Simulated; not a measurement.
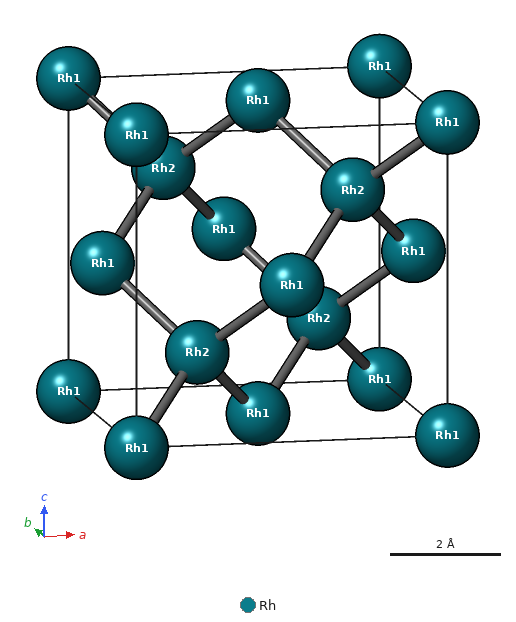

*The structure as given in the input (ball-and-stick view of the cell 4 times as large as that of the calculation, set on its symmetry axes, seen slightly off an axis; atoms are numbered from 1 in the order of the input). An atom can appear more than once, as a periodic image.*

Near neighbours in the periodic cell (some may lie outside the picture): Rh has 4 Rh at 2.51 Å.

Geometry relaxation, with input and output: Rh

The run: geometry relaxation of Rh (Fd-3m, 2 atoms in the cell). Method and program: DFT, PBE, PAW with the program's earlier generated frozen-core files (soft_1), scalar-relativistic, PAW set soft_1, no spin polarisation.

The structure was built on a prototype by a generator; it need not be a known phase. It belongs to a series of runs on one base structure; here: cell and atoms relaxed from a first guess. Figures and captions count atoms from 1; the log counts them from 0 in places.

**The input**
```yaml
crystal:
  lattice:
    - [0.0, 2.8943334584, 2.8943334584]
    - [2.8943334584, 0.0, 2.8943334584]
    - [2.8943334584, 2.8943334584, 0.0]
  atoms:
    - { symbol: Rh, position: [0.0, 0.0, 0.0] }
    - { symbol: Rh, position: [0.25, 0.25, 0.25] }
kpoints:
  mp_grid: { grid: [11, 11, 11] }
scf:
  occupations: { method: fermi_dirac, width: 0.08 }
hamiltonian:
  xc: pbe
  pseudopotentials: { kind: paw, paw: { folder: soft_1 } }
output:
  forces: true
  stress: true
relax:
  f_tol: 0.005
  max_steps: 80
  cell: {}
```

Run on 1 thread of Intel Xeon (Granite Rapids), 160 GiB of memory available, shared host.

Launch command:
```bash
dft run input.yaml --threads 1 --pin off --max-ram 2048MiB --backend cpu --events-out ev --progress --plain --runs-dir out
```

**Log**
```
Engine: dft, x86_64-unknown-linux-gnu
Pseudopotentials: kind: paw
Pseudopotential: Rh, paw, valence charge 17, recommended cutoff 420 eV (normal), [file]
Functional definition: PBE
  parameter kappa = 0.804
  parameter beta = 0.06672455060314922
  exchange = pbe_x(kappa = kappa, mu = beta*pi^2/3)
  correlation = pbe_c(beta = beta)
Crystal: 2 atoms, lattice volume = 48.493 Å³
Basis set: ecut = 420 eV, 941 PW (Γ), exchange–correlation on 60×60×60 points (8 copies of the dense FFT grid, shifted against one another)
Bands: 21, of which v1, the nominal top of the filled ones, is band 17 counted from 1 (16 counted from 0)
Symmetry: 48 space group operations
Space group: Fd-3m (ITA 227), of the structure as read, at distance tolerance 3.6e-5 Å
k-points: 56 of 1331
Non-local potential: Rh, projectors of the file, l = 0: 3, l = 1: 2, l = 2: 2, l = 3: 1
PAW form: soft (Blöchl's): semilocal exchange-correlation on the pseudo side does not see the compensation charge
PAW one-centre angular grid: Rh, 590 points (default); XC on 64 Gauss nodes
Initial density: superposition of atomic densities (chi_scale 0.1, normalization cell)
Initial wavefunctions: pseudopotential atomic-orbital guess
Functional: x = pbe(κ = 0.804, μ = 0.2195149727645171), c = pbe(β = 0.06672455060314922)
SCF iter   1: F=—  HF=-12803.846163 eV  |F-HF|=—  |Δ(HF+E_count)|=         —  Δρ=6.69e-2  dr2=2.10e0  ethr=3.10e-3  ⟨swp⟩=5.3  Hψ=4618  notcnv=0
preconditioner: auto → LDOS  [metal: Δε(μ)=0.021 eV  Ē_g=4.955 eV  σ=0.080 eV  W_gap=0.07  n_scr=14 (ndim 8)  ℏωp=22.6 eV  f_vac=0.046  D(μ)=3.67/eV (n_scr^D=50)  β→1.0]
SCF iter   2: F=—  HF=-12803.653781 eV  |F-HF|=—  |Δ(HF+E_count)|=   1.92e-1  Δρ=5.34e-2  dr2=1.14e0  ethr=3.10e-3  ⟨swp⟩=2.1  Hψ=2792  notcnv=0
SCF iter   3: F=—  HF=-12803.389750 eV  |F-HF|=—  |Δ(HF+E_count)|=   2.64e-1  Δρ=6.79e-3  dr2=2.45e-2  ethr=3.10e-3  ⟨swp⟩=2.8  Hψ=2349  notcnv=0
SCF iter   4: F=—  HF=-12803.386341 eV  |F-HF|=—  |Δ(HF+E_count)|=   3.41e-3  Δρ=7.48e-4  dr2=3.37e-4  ethr=7.20e-5  ⟨swp⟩=2.1  Hψ=1910  notcnv=0
SCF iter   5: F=—  HF=-12803.386445 eV  |F-HF|=—  |Δ(HF+E_count)|=   1.04e-4  Δρ=1.99e-4  dr2=2.19e-5  ethr=9.91e-7  ⟨swp⟩=2.0  Hψ=1669  notcnv=0
SCF iter   6: F=—  HF=-12803.386438 eV  |F-HF|=—  |Δ(HF+E_count)|=   6.08e-6  Δρ=1.70e-5  dr2=1.43e-7  ethr=6.45e-8  ⟨swp⟩=2.0  Hψ=1699  notcnv=0
SCF iter   7: F=-12803.386439 eV  HF=-12803.386439 eV  |F-HF|=3.96e-9  |Δ(HF+E_count)|=   1.25e-7  Δρ=4.37e-6  dr2=9.48e-9  ethr=2.94e-10  ⟨swp⟩=4.0  Hψ=3940  notcnv=0
SCF 1 converged in 7 iterations: F = -12803.386439 eV  dr2 = 9.48e-9
  greatest PAW one-centre occupation: 1.000 electrons in one spin orbital (limit 2), on the Rh atom at site 1 (counted from 0), in its partial waves of l = 0
relax step   1: F+E_penalty+E_count = -12803.38643854 eV  Δ(F+E_penalty+E_count) = +0.000e0 eV  max|allowed force component| = 1.229e-18 eV/Å  Δτ_max = 0.0000 Å  P = -12.725 GPa  Ω = 48.493 Å³  (7 SCF iters, dr2 threshold 1.00e-7 eV, accepted)
Crystal: 2 atoms, lattice volume = 41.741 Å³
Basis set: ecut = 420 eV, 869 PW (Γ), exchange–correlation on 60×60×60 points (8 copies of the dense FFT grid, shifted against one another)
Initial density: handed on by an earlier stage of this run
Initial wavefunctions: those handed on with the density
iter 1 solved again at ethr=1.45e-4 eV; its pass at ethr=3.10e-3 eV (dr2=4.94e-2 eV) is discarded
SCF iter   1: F=—  HF=-12803.703713 eV  |F-HF|=—  |Δ(HF+E_count)|=         —  Δρ=1.13e-2  dr2=5.16e-2  ethr=1.45e-4  ⟨swp⟩=1.0  Hψ=6158  notcnv=0
preconditioner: auto → LDOS  [metal: Δε(μ)=0.016 eV  Ē_g=5.880 eV  σ=0.080 eV  W_gap=0.05  n_scr=14 (ndim 8)  ℏωp=24.4 eV  f_vac=0.017  D(μ)=3.22/eV (n_scr^D=26)  β→1.0]
SCF iter   2: F=—  HF=-12803.699135 eV  |F-HF|=—  |Δ(HF+E_count)|=   4.58e-3  Δρ=7.53e-3  dr2=1.83e-2  ethr=1.45e-4  ⟨swp⟩=2.3  Hψ=2222  notcnv=0
SCF iter   3: F=—  HF=-12803.695462 eV  |F-HF|=—  |Δ(HF+E_count)|=   3.67e-3  Δρ=1.63e-3  dr2=1.20e-3  ethr=5.37e-5  ⟨swp⟩=2.2  Hψ=2295  notcnv=0
SCF iter   4: F=—  HF=-12803.695188 eV  |F-HF|=—  |Δ(HF+E_count)|=   2.74e-4  Δρ=3.13e-4  dr2=5.23e-5  ethr=3.53e-6  ⟨swp⟩=2.0  Hψ=1702  notcnv=0
SCF iter   5: F=—  HF=-12803.695179 eV  |F-HF|=—  |Δ(HF+E_count)|=   9.20e-6  Δρ=5.00e-5  dr2=1.02e-6  ethr=1.54e-7  ⟨swp⟩=2.0  Hψ=1679  notcnv=0
SCF iter   6: F=-12803.695179 eV  HF=-12803.695179 eV  |F-HF|=1.85e-9  |Δ(HF+E_count)|=   1.34e-7  Δρ=1.72e-6  dr2=7.01e-10  ethr=5.88e-10  ⟨swp⟩=4.4  Hψ=4206  notcnv=0
SCF 2 converged in 6 iterations: F = -12803.695179 eV  dr2 = 7.01e-10
relax step   2: F+E_penalty+E_count = -12803.69517863 eV  Δ(F+E_penalty+E_count) = -3.087e-1 eV  max|allowed force component| = 4.626e-18 eV/Å  Δτ_max = 0.0000 Å  P = +0.494 GPa  Ω = 41.741 Å³  energy of the carried Pulay correction = +2.768e-3 eV  (6 SCF iters, dr2 threshold 2.00e-7 eV, accepted)
Crystal: 2 atoms, lattice volume = 41.959 Å³
iter 1 solved again at ethr=3.78e-8 eV; its pass at ethr=3.10e-3 eV (dr2=1.29e-5 eV) is discarded
SCF iter   1: F=—  HF=-12803.695296 eV  |F-HF|=—  |Δ(HF+E_count)|=         —  Δρ=3.43e-4  dr2=4.07e-5  ethr=3.78e-8  ⟨swp⟩=3.0  Hψ=6336  notcnv=0
eigensolver tolerance schedule calibrated: the retry pair's looser diagonalisation under-reported the residual by θ = 0.68 (0.14/decade); ethr = c·dr2/N_el runs at the constant in force after the calibration composes with the one it found (an armed cap, an earlier calibration), c = 5.2e-2
preconditioner: auto → LDOS  [metal: Δε(μ)=0.024 eV  Ē_g=5.867 eV  σ=0.080 eV  W_gap=0.08  n_scr=14 (ndim 8)  ℏωp=24.3 eV  f_vac=0.017  D(μ)=3.33/eV (n_scr^D=50)  β→1.0]
SCF iter   2: F=—  HF=-12803.695295 eV  |F-HF|=—  |Δ(HF+E_count)|=   7.82e-7  Δρ=1.85e-4  dr2=1.09e-5  ethr=3.78e-8  ⟨swp⟩=2.0  Hψ=2154  notcnv=0
SCF iter   3: F=—  HF=-12803.695293 eV  |F-HF|=—  |Δ(HF+E_count)|=   1.71e-6  Δρ=6.23e-5  dr2=1.59e-6  ethr=1.66e-8  ⟨swp⟩=2.0  Hψ=2148  notcnv=0
SCF iter   4: F=-12803.695293 eV  HF=-12803.695293 eV  |F-HF|=1.12e-7  |Δ(HF+E_count)|=   3.98e-7  Δρ=1.71e-5  dr2=1.31e-7  ethr=3.04e-10  ⟨swp⟩=2.6  Hψ=4345  notcnv=0
SCF 3 converged in 4 iterations: F = -12803.695293 eV  dr2 = 1.31e-7
relax step   3: F+E_penalty+E_count = -12803.69529279 eV  Δ(F+E_penalty+E_count) = -1.142e-4 eV  max|allowed force component| = 1.619e-17 eV/Å  Δτ_max = 0.0000 Å  P = -0.181 GPa  Ω = 41.959 Å³  energy of the carried Pulay correction = +2.673e-3 eV  (4 SCF iters, dr2 threshold 2.00e-7 eV, accepted)
Crystal: 2 atoms, lattice volume = 41.900 Å³
iter 1 solved again at ethr=2.08e-9 eV; its pass at ethr=3.10e-3 eV (dr2=7.08e-7 eV) is discarded
SCF iter   1: F=—  HF=-12803.695352 eV  |F-HF|=—  |Δ(HF+E_count)|=         —  Δρ=8.37e-5  dr2=2.03e-6  ethr=2.08e-9  ⟨swp⟩=3.4  Hψ=6441  notcnv=0
eigensolver tolerance schedule calibrated: the retry pair's looser diagonalisation under-reported the residual by θ = 0.65 (0.11/decade); ethr = c·dr2/N_el runs at the constant in force after the calibration composes with the one it found (an armed cap, an earlier calibration), c = 9.0e-2
preconditioner: auto → LDOS  [metal: Δε(μ)=0.022 eV  Ē_g=5.874 eV  σ=0.080 eV  W_gap=0.07  n_scr=14 (ndim 8)  ℏωp=24.3 eV  f_vac=0.017  D(μ)=3.32/eV (n_scr^D=50)  β→1.0]
SCF iter   2: F=—  HF=-12803.695352 eV  |F-HF|=—  |Δ(HF+E_count)|=   4.55e-8  Δρ=3.58e-5  dr2=4.01e-7  ethr=2.08e-9  ⟨swp⟩=2.0  Hψ=2103  notcnv=0
SCF iter   3: F=—  HF=-12803.695352 eV  |F-HF|=—  |Δ(HF+E_count)|=   3.95e-8  Δρ=1.66e-5  dr2=1.05e-7  ethr=2.17e-10  ⟨swp⟩=4.9  Hψ=4385  notcnv=0
SCF iter   4: F=-12803.695352 eV  HF=-12803.695352 eV  |F-HF|=1.34e-8  |Δ(HF+E_count)|=   2.56e-8  Δρ=6.14e-6  dr2=1.51e-8  ethr=2.17e-10  ⟨swp⟩=4.0  Hψ=3771  notcnv=0
SCF 4 converged in 4 iterations: F = -12803.695352 eV  dr2 = 1.51e-8
relax step   4: F+E_penalty+E_count = -12803.69535221 eV  Δ(F+E_penalty+E_count) = -5.942e-5 eV  max|allowed force component| = 3.354e-17 eV/Å  Δτ_max = 0.0000 Å  P = -0.001 GPa  Ω = 41.900 Å³  energy of the carried Pulay correction = +2.698e-3 eV  (4 SCF iters, dr2 threshold 8.23e-8 eV, accepted)
Basis set: ecut = 420 eV, 869 PW (Γ), exchange–correlation on 54×54×54 points (8 copies of the dense FFT grid, shifted against one another)
Initial wavefunctions: pseudopotential atomic-orbital guess (no wavefunctions were taken with the density)
iter 1 solved again at ethr=4.03e-7 eV; its pass at ethr=3.10e-3 eV (dr2=1.37e-4 eV) is discarded
SCF iter   1: F=—  HF=-12803.692400 eV  |F-HF|=—  |Δ(HF+E_count)|=         —  Δρ=3.64e-4  dr2=9.40e-6  ethr=4.03e-7  ⟨swp⟩=3.0  Hψ=7853  notcnv=0
preconditioner: auto → LDOS  [metal: Δε(μ)=0.022 eV  Ē_g=5.875 eV  σ=0.080 eV  W_gap=0.07  n_scr=14 (ndim 8)  ℏωp=24.3 eV  f_vac=0.018  D(μ)=3.32/eV (n_scr^D=50)  β→1.0]
SCF iter   2: F=—  HF=-12803.692419 eV  |F-HF|=—  |Δ(HF+E_count)|=   1.90e-5  Δρ=1.08e-4  dr2=3.25e-6  ethr=2.77e-8  ⟨swp⟩=2.0  Hψ=2147  notcnv=0
SCF iter   3: F=—  HF=-12803.692414 eV  |F-HF|=—  |Δ(HF+E_count)|=   4.63e-6  Δρ=3.07e-5  dr2=3.19e-7  ethr=9.56e-9  ⟨swp⟩=2.1  Hψ=2092  notcnv=0
SCF iter   4: F=—  HF=-12803.692414 eV  |F-HF|=—  |Δ(HF+E_count)|=   3.14e-8  Δρ=5.70e-6  dr2=1.10e-8  ethr=9.38e-10  ⟨swp⟩=2.1  Hψ=1755  notcnv=0
SCF iter   5: F=—  HF=-12803.692414 eV  |F-HF|=—  |Δ(HF+E_count)|=  5.89e-10  Δρ=5.50e-7  dr2=9.05e-11  ethr=3.23e-11  ⟨swp⟩=2.0  Hψ=1719  notcnv=0
SCF iter   6: F=-12803.692414 eV  HF=-12803.692414 eV  |F-HF|=3.64e-12  |Δ(HF+E_count)|=  3.64e-12  Δρ=4.37e-8  dr2=3.51e-13  ethr=1.00e-12  ⟨swp⟩=5.9  Hψ=5490  notcnv=0
SCF 5 converged in 6 iterations: F = -12803.692414 eV  dr2 = 3.51e-13
relax step   5: F+E_penalty+E_count = -12803.69241431 eV  Δ(F+E_penalty+E_count) = +2.938e-3 eV  max|allowed force component| = 1.561e-17 eV/Å  Δτ_max = 0.0000 Å  P = +0.000 GPa  Ω = 41.900 Å³  stress off target by 2.60e-5 GPa  SCF on the basis re-selected at this cell (its energy is not comparable with the rows above)  (6 SCF iters)
```

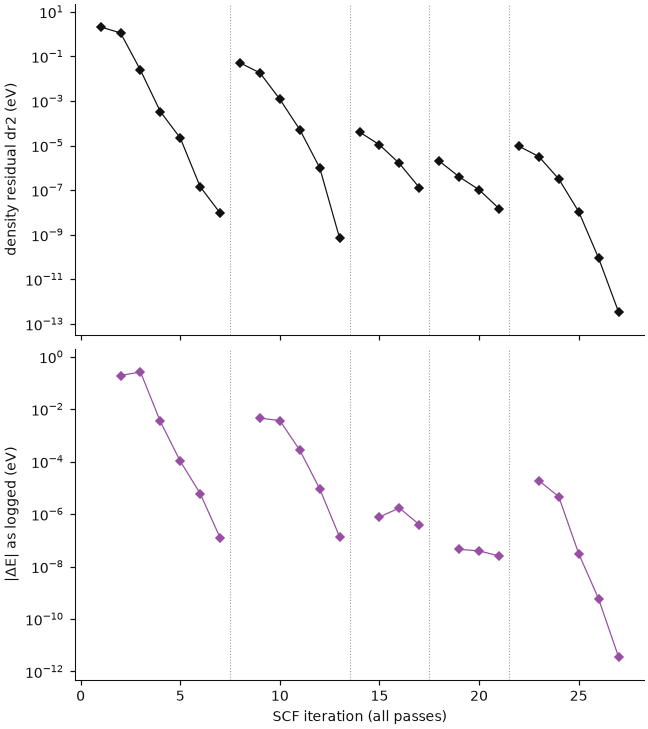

*Convergence of the self-consistent field: density residual dr2 and size of the energy change against the SCF iteration. The dotted lines part the SCF passes of the relaxation: geometry steps, rejected trials and re-solves on a re-selected basis.*

The 5 passes take 4 to 7 iterations each, 27 in all.

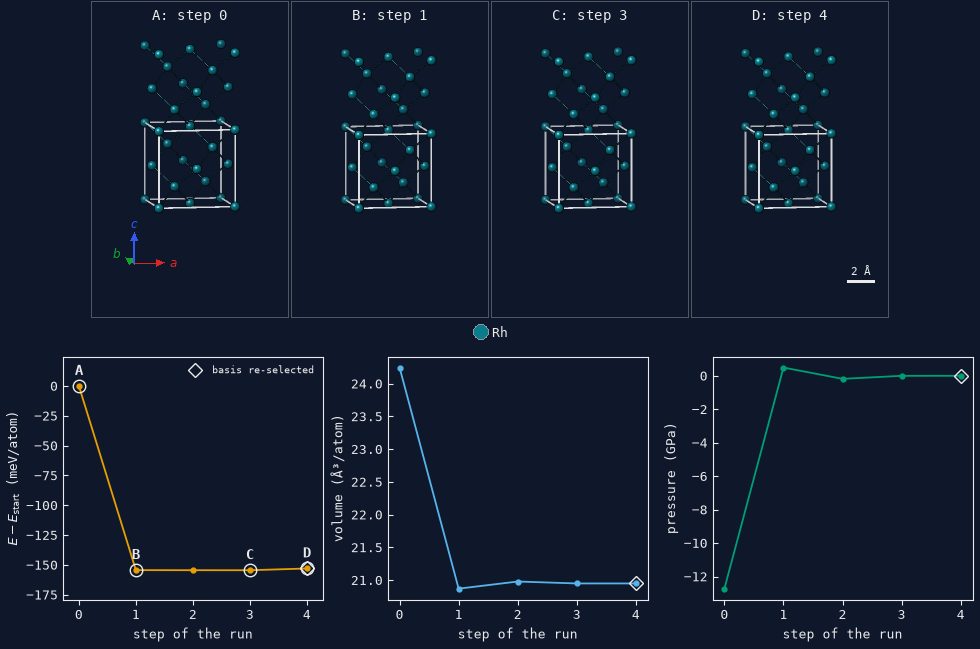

*Frames of the relaxation (ball-and-stick view of the cell 4 times as large as that of the calculation, set on its symmetry axes, repeated 1 × 1 × 2, seen slightly off an axis) above the curves, on which the letters mark them (the first geometry is step 0 here and step 1 in the log).*

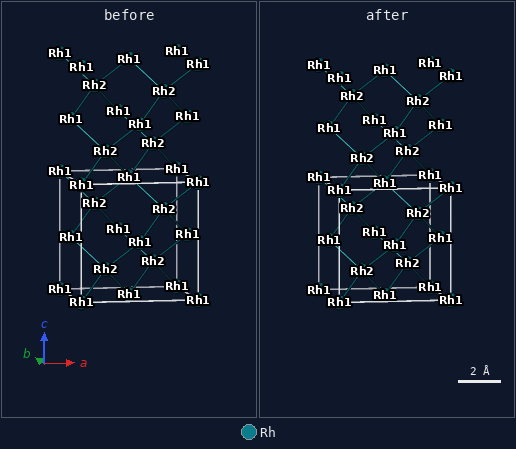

*Before (left) and after (right) the relaxation, at one scale (ball-and-stick view of the cell 4 times as large as that of the calculation, set on its symmetry axes, repeated 1 × 1 × 2, seen slightly off an axis).*

The atoms keep their places relative to the cell (all moves are under 0.005 Å). The volume changes by −13.6 %, with a = b = c 5.789 → 5.513 Å (−4.8 %). Among the contacts that change: Rh1–Rh2 2.507 → 2.387 Å. The space group stays Fd-3m (No. 227). The energy falls by 154 meV per atom in 3 geometry steps. All forces vanish by symmetry, so only the cell relaxes. The pressure goes from −12.73 to 0.00 GPa. A last SCF at the same geometry on a re-selected plane-wave basis shifts the energy by +1.5 meV per atom. (Atoms are counted from 1 in the order of the input.)

```
basis re-selected at this cell: Δ(F+E_penalty+E_count) = +2.938e-3 eV, ΔP = +0.001 GPa vs the last step (what re-selecting the basis moved, of the pressure what is left beyond the Pulay correction that the steps carried, after the strain that the cell walked since its last selection, with what the two solves' SCF thresholds leave and, on support functions, any second-order correction that the steps lacked; it is no measure of the basis error at this ecutwfc). The dense FFT grid was sized anew with the basis: this SCF ran on 27×27×27 points, the steps before it on 30×30×30, so part of this shift can come from that change (see relax.cell in the input reference). This SCF's stress stands 2.60e-5 GPa from its target on what of the cell is left free (relax.cell.stress_tol is 5.00e-2 GPa) and its largest allowed force component is 1.56e-17 eV/Å (relax.f_tol is 5.00e-3 eV/Å): within both
SCF converged after 6 iterations
Free energy (F): -12803.692414 eV
Harris-Foulkes:  -12803.692414 eV  (|F-HF|=3.64e-12)
Internal energy: -12803.622549 eV  (E = F + TS)
E sigma→0 (E₀):  -12803.657482 eV
Entropy (-TS):   -0.069865 eV (-34.933 meV/atom)
Fermi energy:    13.242013 eV
--- Per-component energies (eV) ---
  E_band       = -480.297397
  E_kinetic    = 1072.752253
  E_local      = -4533.579001  (includes V_loc(G=0)·N_el)
  E_nonlocal   = 600.217923
  E_hartree    = 1732.010166
  E_xc         = -400.390270
  E_vxc        = -501.964004  (∫ρ·V_xc dr)
  E_paw        = -7208.740338  (= ΣΔE_a)
  E_vpaw       = -581.745011  (= ΣTr[D̂ρ^β])
  E_aug_tail   = 0.000152  (compensation charges beyond the density's cutoff)
  E_ewald      = -4065.893434
  E_smearing   = -0.069865  (= −TS)
  E_closure    = -0.000000  (closes the sum)
  Σ components = -12803.692414   (vs F -12803.692414, Δ=0.00e0)
--- Forces (eV/Å), atoms counted from 1 ---
  atom   1  Rh     0.00000000    -0.00000000     0.00000000
  atom   2  Rh    -0.00000000     0.00000000     0.00000000
  max |Σ_I F_I| component: 1.63e-17 eV/Å
--- Stress (GPa, compression-positive) ---
        0.000026       0.000000      -0.000000
        0.000000       0.000026       0.000000
       -0.000000       0.000000       0.000026
  P = ⅓ Tr σ = 0.0000 GPa (0.000 kbar)
--- Relaxed structure (4 steps of the walk, 4 accepted, 1 SCFs on fresh bases) ---
  F+E_penalty+E_count = -12803.69241431 eV   max|allowed force component| = 1.561e-17 eV/Å   (the final SCF, on the basis selected at the relaxed cell)
  cell:  # Å, volume = 41.8999 Å³
    - [7.260905146876215e-34, 2.756730739812348, 2.756730739812348]
    - [2.756730739812348, 1.4012273090462876e-34, 2.756730739812348]
    - [2.756730739812348, 2.756730739812348, 4.840603431250811e-34]
  atoms:
    - { symbol: Rh, position: [-4.99060484581802e-35, 4.4360931962826845e-35, 1.3308279588848051e-34] }
    - { symbol: Rh, position: [0.24999999999999997, 0.24999999999999997, 0.24999999999999997] }
```

**Trajectory as extended XYZ (Å, eV, eV/Å), 5 frames, from step=1 to step=5**
```
2
Lattice="0.0000 2.8943 2.8943 2.8943 0.0000 2.8943 2.8943 2.8943 0.0000" Properties=species:S:1:pos:R:3:forces:R:3 step=1 energy=-12803.38644 pressure_GPa=-12.73
Rh    0.0000    0.0000    0.0000    0.0000   0.0000   0.0000
Rh    1.4472    1.4472    1.4472    0.0000   0.0000   0.0000
2
Lattice="0.0000 2.7532 2.7532 2.7532 0.0000 2.7532 2.7532 2.7532 0.0000" Properties=species:S:1:pos:R:3:forces:R:3 step=2 energy=-12803.69518 pressure_GPa=0.49
Rh    0.0000    0.0000    0.0000    0.0000   0.0000   0.0000
Rh    1.3766    1.3766    1.3766    0.0000   0.0000   0.0000
2
Lattice="0.0000 2.7580 2.7580 2.7580 0.0000 2.7580 2.7580 2.7580 0.0000" Properties=species:S:1:pos:R:3:forces:R:3 step=3 energy=-12803.69529 pressure_GPa=-0.18
Rh    0.0000    0.0000    0.0000    0.0000   0.0000   0.0000
Rh    1.3790    1.3790    1.3790    0.0000   0.0000   0.0000
2
Lattice="0.0000 2.7567 2.7567 2.7567 0.0000 2.7567 2.7567 2.7567 0.0000" Properties=species:S:1:pos:R:3:forces:R:3 step=4 energy=-12803.69535 pressure_GPa=-0.00
Rh    0.0000    0.0000    0.0000    0.0000   0.0000   0.0000
Rh    1.3784    1.3784    1.3784    0.0000   0.0000   0.0000
2
Lattice="0.0000 2.7567 2.7567 2.7567 0.0000 2.7567 2.7567 2.7567 0.0000" Properties=species:S:1:pos:R:3:forces:R:3 step=5 energy=-12803.69241 pressure_GPa=0.00
Rh    0.0000    0.0000    0.0000    0.0000   0.0000   0.0000
Rh    1.3784    1.3784    1.3784    0.0000   0.0000   0.0000
```

**Results in brief**

```csv
quantity,value
outcome,converged
space group (tolerance 0.01 Å),Fd-3m (227)
electrons treated,34
free energy,−12803.6924 eV
Fermi energy,13.242 eV
pressure,0.00 GPa
final volume,41.90 Å³
largest force (length of the vector) at the end,under 0.001 eV/Å
final cell,"a = 3.899 Å, b = 3.899 Å, c = 3.899 Å, α = 60.00°, β = 60.00°, γ = 60.00°"
wall time,5.8 s
peak memory,0.41 GiB
```
